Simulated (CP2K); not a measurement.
# Si2NH7 (SMILES [SiH3]N[SiH3]) at PBE/DZVP-MOLOPT-SR-GTH (core potential)

Aim: the vertical ionisation energy of Si2NH7 at PBE/DZVP-MOLOPT-SR-GTH (core potential), from 2 runs. 

Program for the calculation: CP2K 2026.2.

1 further run of the same task is left out (set aside as unsound or not needed).

**1. The structure to begin with**

Si2NH7 has 10 atoms, charge 0, and is taken as a singlet. As SMILES, `[SiH3]N[SiH3]`. Geometry: relaxed at PBE0-D4/def2-TZVP.

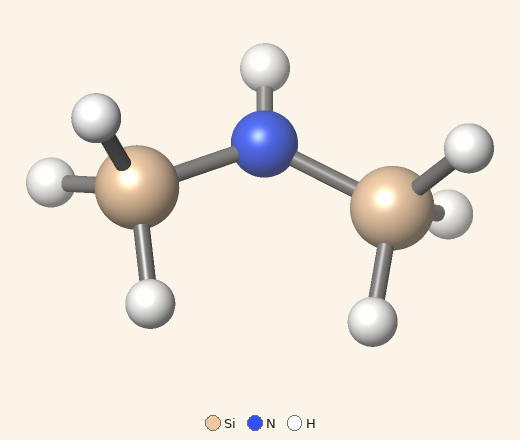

Viewed from a chosen angle; silicon light orange, nitrogen blue, hydrogen white.

**2. The energy at PBE/DZVP-MOLOPT-SR-GTH (core potential)**

qs.inp

```
&FORCE_EVAL
    METHOD Quickstep
    &DFT
        BASIS_SET_FILE_NAME BASIS_MOLOPT
        POTENTIAL_FILE_NAME GTH_POTENTIALS
        CHARGE 0
        MULTIPLICITY 1
        ! Quickstep
        &QS
            METHOD GPW
            EPS_DEFAULT 1.0E-10
        &END QS
        &MGRID
            CUTOFF 400
            REL_CUTOFF 50
            NGRIDS 4
        &END MGRID
        ! no periodic images
        &POISSON
            PERIODIC NONE
            POISSON_SOLVER MULTIPOLE
        &END POISSON
        ! SCF settings
        &SCF
            SCF_GUESS ATOMIC
            EPS_SCF 1.0E-06
            MAX_SCF 100
            ADDED_MOS 10
            &DIAGONALIZATION
                ALGORITHM STANDARD
            &END DIAGONALIZATION
            &MIXING
                METHOD BROYDEN_MIXING
                ALPHA 0.3
                NBUFFER 8
            &END MIXING
        &END SCF
        ! functional
        &XC
            &XC_FUNCTIONAL PBE
            &END XC_FUNCTIONAL
        &END XC
        ! extra output
        &PRINT
            &MOMENTS
                PERIODIC F
                REFERENCE COM
                MAX_MOMENT 1
            &END MOMENTS
            &MO ON
                ENERGIES T
                OCCUPATION_NUMBERS T
                NDIGITS 6
                &EACH
                    QS_SCF 0
                &END EACH
                ADD_LAST NUMERIC
            &END MO
            &HIRSHFELD OFF
            &END HIRSHFELD
        &END PRINT
    &END DFT
    &SUBSYS
        ! vacuum box
        &CELL
            ABC [angstrom] 11.7 10.7 11.2
            PERIODIC NONE
        &END CELL
        &COORD
            Si    -1.042800     0.758390    -0.879990
            N      0.119990     0.500410     0.368670
            Si     0.995830    -0.935260     0.755390
            H     -1.373610    -0.567260    -1.458240
            H     -0.532280     1.645360    -1.962590
            H     -2.274280     1.393560    -0.336440
            H      0.361990     1.317290     0.912940
            H      0.403090    -2.042290    -0.034740
            H      0.897240    -1.243020     2.208320
            H      2.444830    -0.827180     0.426680
        &END COORD
        &TOPOLOGY
            &CENTER_COORDINATES
            &END CENTER_COORDINATES
        &END TOPOLOGY
        &KIND Si
            BASIS_SET DZVP-MOLOPT-SR-GTH-q4
            POTENTIAL GTH-PBE-q4
        &END KIND
        &KIND N
            BASIS_SET DZVP-MOLOPT-SR-GTH-q5
            POTENTIAL GTH-PBE-q5
        &END KIND
        &KIND H
            BASIS_SET DZVP-MOLOPT-SR-GTH-q1
            POTENTIAL GTH-PBE-q1
        &END KIND
    &END SUBSYS
&END FORCE_EVAL

&GLOBAL
    PROJECT qs
    RUN_TYPE ENERGY
    PRINT_LEVEL MEDIUM
&END GLOBAL
```

On the command line:

```sh
OMP_NUM_THREADS=1 cp2k.psmp -i qs.inp -o qs.out
```

What it wrote:

```text
CP2K| version string:                                       CP2K version 2026.2
[...]
 GLOBAL| Method name                                                        CP2K
[...]
 GLOBAL| Run type                                                         ENERGY
[...]
 DFT| Spin restricted Kohn-Sham (RKS) calculation                            RKS
 DFT| Multiplicity                                                             1
[...]
 DFT| Charge                                                                   0
[...]
 FUNCTIONAL| PBE:
 QS| Method:                                                                 GPW
[...]
 QS| Density cutoff [a.u.]:                                                200.0
[...]
 QS| Relative density cutoff [a.u.]:                                        25.0
[...]
                             - Atoms:                                         10
[...]
                             - Spherical basis functions:                     74
[...]
 Number of electrons:                                                         20
[...]
     1 NoMix/Diag. 0.30E+00    1.6     1.16918239       -20.9834031645 -2.10E+01
[...]
    17 Broy./Diag. 0.30E+00    2.1     0.00000094       -21.9434822014  1.05E-06
  *** SCF run converged in    17 steps ***
[...]
  Overlap energy of the core charge distribution:               0.00000015549451
  Self energy of the core charge distribution:                -55.23992140811318
  Core Hamiltonian energy:                                     15.34030395971780
  Hartree energy:                                              25.41730329790047
  Exchange-correlation energy:                                 -7.46116820640353
  Total energy:                                               -21.94348220140392
[...]
                     Mulliken Population Analysis
 #  Atom  Element  Kind  Atomic population                           Net charge
       1     Si       1          4.056062                             -0.056062
       2     N        2          5.335293                             -0.335293
       3     Si       1          4.055893                             -0.055893
       4     H        3          0.946736                              0.053264
       5     H        3          0.945440                              0.054560
       6     H        3          0.945494                              0.054506
       7     H        3          0.877556                              0.122444
       8     H        3          0.946784                              0.053216
       9     H        3          0.945412                              0.054588
      10     H        3          0.945330                              0.054670
 # Total charge                             20.000000                  0.000000
[...]
  Dipole moment [Debye]
    X=  0.2105916E+00 Y=  0.6691224E+00 Z=  0.4350505E+00  Total=      0.8254348
 ENERGY| Total FORCE_EVAL ( QS ) energy [hartree]            -21.943482201403921
[...]
```

It took 37 s on 1 thread of Arm Neoverse V2, shared host; peak memory 1.8 GiB.

**3. The doublet cation, same level**

run.inp

```
&GLOBAL
   PROJECT run
   RUN_TYPE ENERGY
   PRINT_LEVEL MEDIUM
&END

&FORCE_EVAL
   METHOD QUICKSTEP
   &DFT
      BASIS_SET_FILE_NAME BASIS_MOLOPT
      POTENTIAL_FILE_NAME GTH_POTENTIALS
      CHARGE 1
      MULTIPLICITY 2
      SPIN_POLARIZED T
      &QS
         METHOD GPW
         EPS_DEFAULT 1.0E-10
      &END
      # real-space grids
      &MGRID
         CUTOFF 400
         REL_CUTOFF 50
         NGRIDS 4
      &END
      &POISSON
         PERIODIC NONE
         POISSON_SOLVER MULTIPOLE
      &END
      &SCF
         SCF_GUESS ATOMIC
         EPS_SCF 1.0E-05
         MAX_SCF 40
         &OT
            MINIMIZER DIIS
            PRECONDITIONER FULL_ALL
         &END
         &OUTER_SCF
            EPS_SCF 1.0E-05
            MAX_SCF 2
         &END
      &END
      &XC
         &XC_FUNCTIONAL PBE
         &END
      &END
      &PRINT
         &MOMENTS
            PERIODIC F
            REFERENCE COM
            MAX_MOMENT 1
         &END
         &MO_CUBES
            NLUMO 2
            NHOMO -1
            WRITE_CUBE F
         &END
         &HIRSHFELD OFF
         &END
      &END
   &END
   # atoms, cell and kinds
   &SUBSYS
      &CELL
         ABC 11.7 10.7 11.2
         PERIODIC NONE
      &END
      &COORD
         Si    -1.042800     0.758390    -0.879990
         N      0.119990     0.500410     0.368670
         Si     0.995830    -0.935260     0.755390
         H     -1.373610    -0.567260    -1.458240
         H     -0.532280     1.645360    -1.962590
         H     -2.274280     1.393560    -0.336440
         H      0.361990     1.317290     0.912940
         H      0.403090    -2.042290    -0.034740
         H      0.897240    -1.243020     2.208320
         H      2.444830    -0.827180     0.426680
      &END
      &TOPOLOGY
         &CENTER_COORDINATES
         &END
      &END
      &KIND Si
         BASIS_SET DZVP-MOLOPT-SR-GTH-q4
         POTENTIAL GTH-PBE-q4
      &END
      &KIND N
         BASIS_SET DZVP-MOLOPT-SR-GTH-q5
         POTENTIAL GTH-PBE-q5
      &END
      &KIND H
         BASIS_SET DZVP-MOLOPT-SR-GTH-q1
         POTENTIAL GTH-PBE-q1
      &END
   &END
&END
```

On the command line:

```sh
OMP_NUM_THREADS=1 cp2k.psmp -i run.inp > run.out 2>&1
```

What it wrote:

```text
CP2K| version string:                                       CP2K version 2026.2
[...]
 GLOBAL| Method name                                                        CP2K
[...]
 GLOBAL| Run type                                                         ENERGY
[...]
 DFT| Spin unrestricted (spin-polarized) Kohn-Sham calculation               UKS
 DFT| Multiplicity                                                             2
[...]
 DFT| Charge                                                                   1
[...]
 FUNCTIONAL| PBE:
 QS| Method:                                                                 GPW
[...]
 QS| Density cutoff [a.u.]:                                                200.0
[...]
 QS| Relative density cutoff [a.u.]:                                        25.0
[...]
                             - Atoms:                                         10
[...]
                             - Spherical basis functions:                     74
[...]
 Number of electrons:                                                         10
[...]
     1 OT DIIS     0.15E+00    2.7     0.11435770       -19.2881845185 -1.93E+01
[...]
    38 OT DIIS     0.15E+00    3.2     0.00000953       -21.6059963043 -6.69E-08
  *** SCF run converged in    38 steps ***
[...]
  Overlap energy of the core charge distribution:               0.00000015549451
  Self energy of the core charge distribution:                -55.23992140811318
  Core Hamiltonian energy:                                     15.03588149565660
  Hartree energy:                                              25.73310070003690
  Exchange-correlation energy:                                 -7.13505724732938
  Total energy:                                               -21.60599630425455
[...]
                     Mulliken Population Analysis
 #  Atom  Element  Kind  Atomic population (alpha,beta) Net charge  Spin moment
       1     Si       1         1.915057     1.890135     0.194808     0.024921
       2     N        2         2.846631     2.250233    -0.096864     0.596397
       3     Si       1         1.914825     1.889859     0.195316     0.024966
       4     H        3         0.462500     0.463030     0.074471    -0.000530
       5     H        3         0.503175     0.397729     0.099096     0.105446
       6     H        3         0.491981     0.413966     0.094054     0.078015
       7     H        3         0.408021     0.420533     0.171446    -0.012512
       8     H        3         0.462490     0.463157     0.074353    -0.000667
       9     H        3         0.492211     0.413589     0.094199     0.078622
      10     H        3         0.503110     0.397769     0.099121     0.105341
 # Total charge and spin       10.000000     9.000000     1.000000     1.000000
[...]
  Dipole moment [Debye]
    X=  0.5163469E+00 Y=  0.1198662E+01 Z=  0.6068752E+00  Total=      1.4393410
[...]
 HOMO - LUMO gap [eV] :    1.273101
 ENERGY| Total FORCE_EVAL ( QS ) energy [hartree]            -21.605996304254546
[...]
```

It took 2 min on 1 thread of Arm Neoverse V2, shared host; peak memory 1.3 GiB.

**4. Summary of results**

At PBE/DZVP-MOLOPT-SR-GTH (core potential):

```
                                          quantity         value
                      singlet Si2NH7: total energy  -21.94348 Eh
                     singlet Si2NH7: dipole moment        0.83 D
                       singlet Si2NH7: HOMO energy      -6.13 eV
                       singlet Si2NH7: LUMO energy      -0.56 eV
                     singlet Si2NH7: HOMO–LUMO gap       5.58 eV
                      doublet cation: total energy  -21.60600 Eh
doublet cation: HOMO energy (highest over α and β)     -13.27 eV
 doublet cation: LUMO energy (lowest over α and β)     -12.15 eV
                              doublet cation: ⟨S²⟩         0.755
vertical ionisation energy (to the doublet cation)      9.183 eV
```

Removing an electron at fixed nuclei costs 9.18 eV (212 kcal/mol). The negative HOMO energy of the first species, 6.13 eV, lies 3.05 eV below that difference.
